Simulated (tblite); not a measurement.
**Run report: C3H9F2Si2, geometry relaxation (part 4 of 4)**

Continued. System: C3H9F2Si2, multiplicity 2, SMILES C[C]([SiH2][SiH3])C(F)F. Method: GFN2-xTB geometry optimisation, gas phase (tblite 0.8.0). It belongs to a series of runs on one base structure; here: H added to sp2 C.

Geometry of the input (Å):
```
C  -0.9453  -1.2130  -0.9195
C  -0.9752  -0.3864  0.3050
Si 0.6726  -0.1886  1.1452
Si 2.2848  0.4843  -0.2736
C  -1.8446  0.8159  0.2986
F  -1.7351  1.4526  1.5209
F  -1.3530  1.6920  -0.6918
H  -0.5650  -2.2128  -0.6284
H  -1.9662  -1.2742  -1.3481
H  -0.2479  -0.7992  -1.6608
H  0.6868  0.7588  2.2365
H  1.0769  -1.5414  1.5762
H  2.0817  1.8901  -0.5647
H  3.6115  0.2409  0.3571
H  2.1270  -0.2876  -1.4976
H  -2.9166  0.5776  0.1334
```

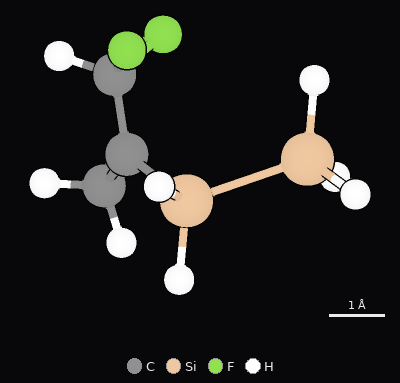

**Figure 1.** The geometry at step 118 of the log (ball-and-stick view, seen at a tilt).

## Trajectory as extended XYZ, continued
```
16
Properties=species:S:1:pos:R:3:forces:R:3 step=104 energy=-649.39311
C    -1.2662   -1.3894   -0.7913    0.0060   0.0080  -0.0070
C    -0.8451   -0.3465    0.1808    0.0060  -0.0150  -0.0070
Si    0.7432   -0.3877    1.1167   -0.0140  -0.0090   0.0190
Si    2.3950    0.7227   -0.1116   -0.0030  -0.0040  -0.0200
C    -1.5877    0.9250    0.0774   -0.0030  -0.0100  -0.0010
F    -1.3436    1.7539    1.1248    0.0160   0.0130   0.0000
F    -1.2092    1.6531   -1.0379    0.0100   0.0180   0.0000
H    -0.5506   -2.2056   -0.8134   -0.0070  -0.0190   0.0110
H    -2.2437   -1.7974   -0.5176   -0.0080   0.0140  -0.0050
H    -1.3649   -0.9749   -1.7983   -0.0040  -0.0080  -0.0070
H     0.5574    0.2043    2.4442   -0.0020   0.0080  -0.0080
H     1.0578   -1.8135    1.2883    0.0030  -0.0030   0.0020
H     2.0791    2.1322   -0.3271    0.0020   0.0020   0.0060
H     3.6833    0.6383    0.5817    0.0120   0.0120   0.0170
H     2.5689    0.0892   -1.4220    0.0030   0.0070  -0.0120
H    -2.6814    0.8052   -0.0059   -0.0180  -0.0140   0.0120
16
Properties=species:S:1:pos:R:3:forces:R:3 step=107 energy=-649.39347
C    -1.2628   -1.3884   -0.7917    0.0000   0.0000  -0.0020
C    -0.8429   -0.3431    0.1776   -0.0090   0.0120  -0.0020
Si    0.7440   -0.3824    1.1156   -0.0040  -0.0020  -0.0120
Si    2.4008    0.7198   -0.1163    0.0090   0.0140   0.0160
C    -1.5960    0.9234    0.0805    0.0020   0.0040   0.0020
F    -1.3604    1.7488    1.1339    0.0050  -0.0140  -0.0190
F    -1.2216    1.6644   -1.0289   -0.0020  -0.0110   0.0180
H    -0.5547   -2.2119   -0.8017   -0.0110  -0.0050   0.0080
H    -2.2469   -1.7843   -0.5242   -0.0110   0.0050  -0.0070
H    -1.3492   -0.9798   -1.8020    0.0000  -0.0070  -0.0160
H     0.5563    0.2088    2.4421    0.0000   0.0170   0.0040
H     1.0565   -1.8084    1.2853    0.0090  -0.0130   0.0080
H     2.0959    2.1322   -0.3334   -0.0020  -0.0110   0.0060
H     3.6875    0.6318    0.5821   -0.0050   0.0080   0.0040
H     2.5752    0.0851   -1.4252    0.0030   0.0010  -0.0190
H    -2.6893    0.7931   -0.0052    0.0160   0.0010   0.0120
16
Properties=species:S:1:pos:R:3:forces:R:3 step=110 energy=-649.39389
C    -1.2754   -1.3942   -0.7869   -0.0130  -0.0050   0.0080
C    -0.8398   -0.3464    0.1719    0.0070   0.0130   0.0040
Si    0.7477   -0.3887    1.1094    0.0000  -0.0100   0.0030
Si    2.4052    0.7311   -0.1081   -0.0090  -0.0190  -0.0010
C    -1.5859    0.9238    0.0711    0.0060   0.0070   0.0080
F    -1.3351    1.7556    1.1153    0.0030  -0.0040   0.0090
F    -1.2171    1.6556   -1.0456   -0.0020  -0.0170  -0.0020
H    -0.5752   -2.2241   -0.8011    0.0050   0.0050   0.0050
H    -2.2584   -1.7818   -0.5050   -0.0280  -0.0020  -0.0030
H    -1.3739   -0.9886   -1.7966    0.0100  -0.0110  -0.0380
H     0.5524    0.1901    2.4422    0.0080   0.0070  -0.0200
H     1.0630   -1.8166    1.2679    0.0040   0.0090   0.0060
H     2.0906    2.1418   -0.3173   -0.0070   0.0010  -0.0030
H     3.6901    0.6533    0.5946   -0.0030  -0.0010   0.0030
H     2.5846    0.0992   -1.4199    0.0060   0.0230   0.0120
H    -2.6806    0.7988   -0.0032    0.0130   0.0050   0.0090
16
Properties=species:S:1:pos:R:3:forces:R:3 step=112 energy=-649.39442
C    -1.2874   -1.4002   -0.7831   -0.0040   0.0080   0.0160
C    -0.8378   -0.3519    0.1692    0.0250   0.0000   0.0010
Si    0.7500   -0.4018    1.1067   -0.0090  -0.0070   0.0150
Si    2.3988    0.7419   -0.0990   -0.0120  -0.0110  -0.0290
C    -1.5689    0.9262    0.0612    0.0120  -0.0080   0.0120
F    -1.2927    1.7690    1.0893    0.0060   0.0050   0.0370
F    -1.2051    1.6371   -1.0690   -0.0090  -0.0060  -0.0290
H    -0.5939   -2.2360   -0.7979    0.0040   0.0150  -0.0030
H    -2.2699   -1.7787   -0.4891   -0.0440  -0.0100  -0.0140
H    -1.3917   -0.9970   -1.7939    0.0140  -0.0270  -0.0140
H     0.5502    0.1662    2.4449    0.0120  -0.0020  -0.0340
H     1.0689   -1.8304    1.2540    0.0000   0.0170   0.0050
H     2.0687    2.1507   -0.2992   -0.0100  -0.0070  -0.0060
H     3.6832    0.6810    0.6053    0.0050  -0.0120   0.0050
H     2.5859    0.1192   -1.4158    0.0070   0.0340   0.0370
H    -2.6658    0.8136    0.0051    0.0030   0.0100  -0.0010
16
Properties=species:S:1:pos:R:3:forces:R:3 step=115 energy=-649.39637
C    -1.3161   -1.4149   -0.7707    0.0190   0.0080   0.0120
C    -0.8346   -0.3646    0.1633    0.0180  -0.0170  -0.0040
Si    0.7551   -0.4346    1.0945    0.0060   0.0190   0.0010
Si    2.3800    0.7681   -0.0825    0.0150   0.0400   0.0010
C    -1.5312    0.9308    0.0434    0.0070  -0.0090   0.0100
F    -1.1839    1.7972    1.0303    0.0080   0.0020   0.0210
F    -1.1944    1.5882   -1.1261   -0.0280   0.0180  -0.0190
H    -0.6558   -2.2771   -0.7500   -0.0210   0.0000  -0.0090
H    -2.3188   -1.7403   -0.4806   -0.0300  -0.0180  -0.0390
H    -1.3843   -1.0386   -1.7965   -0.0020  -0.0200   0.0390
H     0.5535    0.1027    2.4441    0.0110   0.0050  -0.0040
H     1.0848   -1.8617    1.2095   -0.0010  -0.0070   0.0070
H     2.0202    2.1724   -0.2599   -0.0370   0.0000  -0.0150
H     3.6573    0.7497    0.6378    0.0080  -0.0460  -0.0060
H     2.5934    0.1791   -1.4090    0.0190   0.0120   0.0240
H    -2.6328    0.8524    0.0409    0.0070   0.0130  -0.0180
16
Properties=species:S:1:pos:R:3:forces:R:3 step=118 energy=-649.39770
C    -1.3266   -1.4198   -0.7647   -0.0030  -0.0220   0.0070
C    -0.8349   -0.3675    0.1596   -0.0090  -0.0010   0.0040
Si    0.7591   -0.4362    1.0824    0.0240   0.0100  -0.0110
Si    2.3859    0.7783   -0.0803    0.0020   0.0200   0.0390
C    -1.5302    0.9287    0.0433    0.0000   0.0190  -0.0010
F    -1.1684    1.7964    1.0246    0.0100   0.0030  -0.0120
F    -1.2091    1.5811   -1.1347   -0.0100   0.0160   0.0170
H    -0.6882   -2.2959   -0.7188   -0.0030  -0.0410   0.0070
H    -2.3450   -1.7152   -0.4968   -0.0100  -0.0100  -0.0090
H    -1.3633   -1.0634   -1.7973   -0.0020   0.0280  -0.0210
H     0.5620    0.0920    2.4351    0.0040   0.0120   0.0170
H     1.0948   -1.8626    1.1880   -0.0030  -0.0110   0.0070
H     2.0241    2.1807   -0.2542   -0.0440   0.0320  -0.0170
H     3.6543    0.7584    0.6553    0.0130  -0.0440  -0.0130
H     2.6100    0.1974   -1.4063    0.0300  -0.0040  -0.0080
H    -2.6320    0.8565    0.0532    0.0010  -0.0070  -0.0060
16
Properties=species:S:1:pos:R:3:forces:R:3 step=120 energy=-649.39906
C    -1.3200   -1.4189   -0.7702   -0.0180  -0.0320  -0.0190
C    -0.8344   -0.3685    0.1588    0.0000   0.0320   0.0250
Si    0.7633   -0.4264    1.0788   -0.0190  -0.0070  -0.0040
Si    2.3946    0.7775   -0.0865   -0.0190   0.0040  -0.0070
C    -1.5439    0.9226    0.0558    0.0060   0.0050  -0.0030
F    -1.1896    1.7838    1.0459    0.0040  -0.0030  -0.0150
F    -1.2342    1.5937   -1.1146    0.0070  -0.0010   0.0120
H    -0.7115   -2.3147   -0.6901    0.0000  -0.0020  -0.0010
H    -2.3574   -1.6800   -0.5438   -0.0140  -0.0090   0.0110
H    -1.3074   -1.0732   -1.8081    0.0190   0.0130  -0.0090
H     0.5669    0.1192    2.4256    0.0050  -0.0030   0.0050
H     1.0985   -1.8528    1.1999   -0.0070   0.0090   0.0050
H     2.0351    2.1810   -0.2660   -0.0190   0.0090  -0.0080
H     3.6617    0.7384    0.6486    0.0240  -0.0190  -0.0060
H     2.6160    0.1888   -1.4112    0.0230   0.0130   0.0100
H    -2.6451    0.8385    0.0656    0.0060  -0.0120   0.0070
16
Properties=species:S:1:pos:R:3:forces:R:3 step=123 energy=-649.39974
C    -1.3284   -1.4248   -0.7683    0.0040   0.0200   0.0050
C    -0.8380   -0.3763    0.1633   -0.0020   0.0020  -0.0100
Si    0.7640   -0.4370    1.0749   -0.0090  -0.0060   0.0200
Si    2.3850    0.7888   -0.0832   -0.0090   0.0090   0.0010
C    -1.5315    0.9230    0.0544   -0.0020  -0.0010  -0.0040
F    -1.1492    1.7924    1.0279   -0.0090  -0.0230  -0.0350
F    -1.2307    1.5736   -1.1297   -0.0010   0.0030   0.0190
H    -0.7385   -2.3311   -0.6697   -0.0010  -0.0030  -0.0020
H    -2.3749   -1.6634   -0.5603   -0.0070  -0.0010   0.0020
H    -1.2856   -1.0861   -1.8085    0.0040   0.0020   0.0140
H     0.5715    0.1058    2.4246    0.0050  -0.0110  -0.0040
H     1.1017   -1.8634    1.1940   -0.0070   0.0210  -0.0020
H     2.0094    2.1896   -0.2594   -0.0080  -0.0090   0.0030
H     3.6513    0.7527    0.6554    0.0080  -0.0060  -0.0110
H     2.6198    0.2119   -1.4100    0.0180   0.0030  -0.0020
H    -2.6336    0.8531    0.0832    0.0150   0.0010   0.0040
16
Properties=species:S:1:pos:R:3:forces:R:3 step=125 energy=-649.40000
C    -1.3331   -1.4270   -0.7640   -0.0110  -0.0060  -0.0050
C    -0.8362   -0.3774    0.1620    0.0060  -0.0110  -0.0040
Si    0.7644   -0.4434    1.0754    0.0040   0.0070   0.0030
Si    2.3798    0.7952   -0.0787   -0.0020   0.0030   0.0140
C    -1.5228    0.9246    0.0478    0.0010  -0.0080  -0.0040
F    -1.1273    1.7978    1.0112   -0.0030   0.0020  -0.0030
F    -1.2281    1.5657   -1.1425   -0.0010   0.0010   0.0040
H    -0.7484   -2.3372   -0.6639   -0.0110   0.0180   0.0000
H    -2.3814   -1.6588   -0.5536    0.0110   0.0000  -0.0010
H    -1.2902   -1.0913   -1.8050    0.0020  -0.0040   0.0080
H     0.5714    0.0872    2.4294    0.0030  -0.0020   0.0030
H     1.1038   -1.8694    1.1845   -0.0040   0.0080  -0.0010
H     1.9958    2.1937   -0.2526   -0.0090  -0.0050   0.0050
H     3.6475    0.7645    0.6583    0.0010  -0.0040  -0.0080
H     2.6217    0.2240   -1.4063    0.0130  -0.0030  -0.0110
H    -2.6245    0.8608    0.0867   -0.0010   0.0020   0.0000
16
Properties=species:S:1:pos:R:3:forces:R:3 step=128 energy=-649.40008
C    -1.3383   -1.4289   -0.7620    0.0000   0.0020  -0.0040
C    -0.8350   -0.3791    0.1602   -0.0020  -0.0020   0.0000
Si    0.7657   -0.4453    1.0739    0.0000   0.0020  -0.0010
Si    2.3793    0.7996   -0.0751    0.0000  -0.0050  -0.0070
C    -1.5186    0.9244    0.0444   -0.0010  -0.0010   0.0010
F    -1.1174    1.8000    1.0032    0.0020   0.0020   0.0070
F    -1.2274    1.5617   -1.1484    0.0020  -0.0020  -0.0060
H    -0.7568   -2.3403   -0.6615    0.0020   0.0000   0.0030
H    -2.3866   -1.6572   -0.5497    0.0030   0.0050   0.0030
H    -1.2955   -1.0952   -1.8035    0.0000  -0.0020  -0.0010
H     0.5729    0.0796    2.4302    0.0000   0.0010   0.0030
H     1.1067   -1.8708    1.1790   -0.0030   0.0030  -0.0020
H     1.9892    2.1966   -0.2478   -0.0040  -0.0060   0.0070
H     3.6470    0.7688    0.6612    0.0020   0.0020  -0.0010
H     2.6274    0.2311   -1.4035    0.0050   0.0020  -0.0010
H    -2.6202    0.8638    0.0881   -0.0070  -0.0020  -0.0010
```

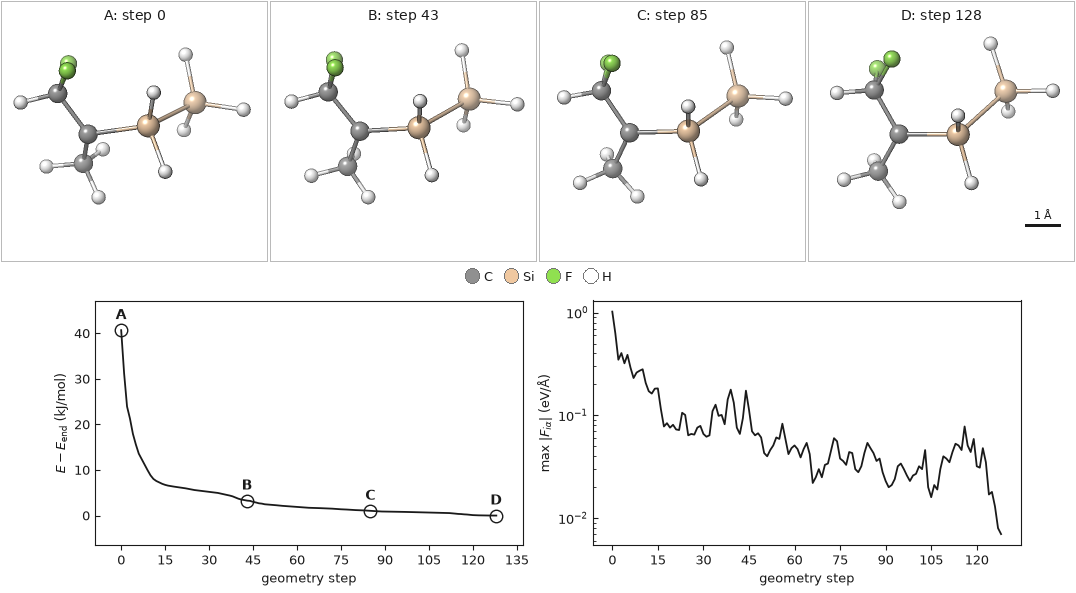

**Figure 2.** Frames of the relaxation (ball-and-stick view, seen at a tilt) above the curves, on which the letters mark them (steps are counted from 0).

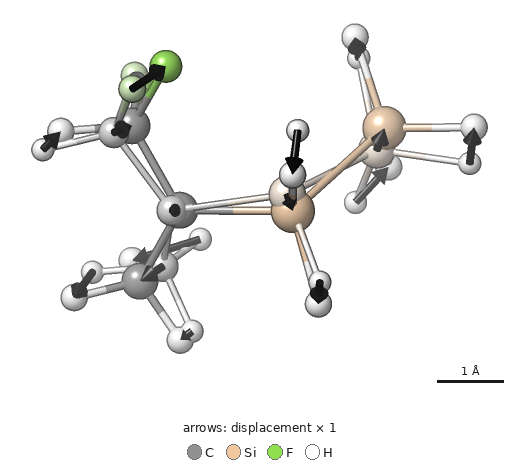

**Figure 3.** Start (faint) and end (solid) with the displacements as black arrows, at true length (ball-and-stick view, seen at a tilt). The two geometries are laid on each other by the best rigid fit. Over 128 geometry steps the energy falls by 40.7 kJ/mol. Largest force component: 1 eV/Å at the start, 0.007 eV/Å at the end. H10 moves most after the best rigid fit: 1.09 Å. Largest moves by element: H 1.09 Å, F 0.87 Å, C 0.47 Å, Si 0.40 Å. Among the contacts that change: Si3–Si4 2.251 → 2.340 Å, C5–F7 1.411 → 1.383 Å, C5–F6 1.383 → 1.359 Å, C1–H8 1.109 → 1.086 Å. Among the angles that change: C1–C2–Si3 114.6° → 125.2°, Si4–Si3–H12 105.2° → 113.0°, F7–C5–H16 111.4° → 105.6°. (Atoms are counted from 1 in the order of the input.)

Run time: the GFN2-xTB geometry optimisation behind this (16 atoms in its input) took 0.76 s on one thread of Arm Neoverse V2, with a peak memory of 0.18 GiB. The host was shared with other jobs, which can slow a run.
